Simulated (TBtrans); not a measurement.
# Pyrimidinedithiol between adatoms on two Au(111) faces, 3 x 3 cell: one junction, two ways to compute it

The conductance of pyrimidinedithiol between adatoms on two Au(111) faces, 3 x 3 cell, counted for one cell of the surface net, at zero bias, for electrons of each energy, on one geometry (PBE, SIESTA), by DZP basis; SZP basis. SZ, SZP and DZP are atomic-orbital bases of growing size. The atoms stand where they were built, without relaxation. Spin–orbit coupling is left out. Both spins are treated alike.

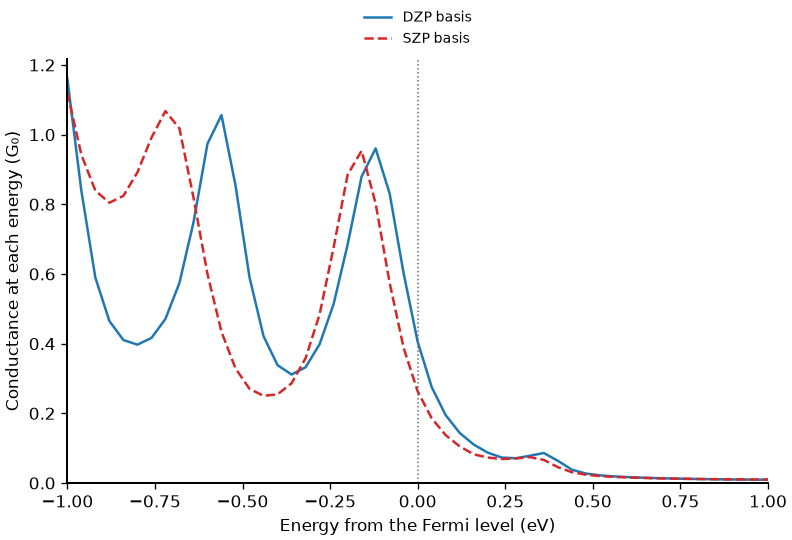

| run | conductance at the Fermi level (G₀ = 2e²/h) |
| --- | --- |
| DZP basis | 0.405 |
| SZP basis | 0.263 |

At the Fermi level the largest conductance, 0.405 G₀ (DZP basis), is 1.5 times the smallest, 0.263 G₀ (SZP basis). The largest difference from the first one anywhere in the window is 0.62 G₀. Peaks and dips narrower than the step between energies can be missed or misdrawn.

Measured cost of this study's runs, whether or not they are used above (TBtrans, transmission, PBE, HAu37C2SN, 84 atoms, k-mesh 4×4×2, transverse mesh 4×4), all on 4 MPI ranks of Arm Neoverse V1, shared host:

| basis | wall time |
| --- | --- |
| DZP | 31 min |
| SZP | 10 min |

Each time is that of one step. Some steps read the files of earlier runs, which need not all be listed here.
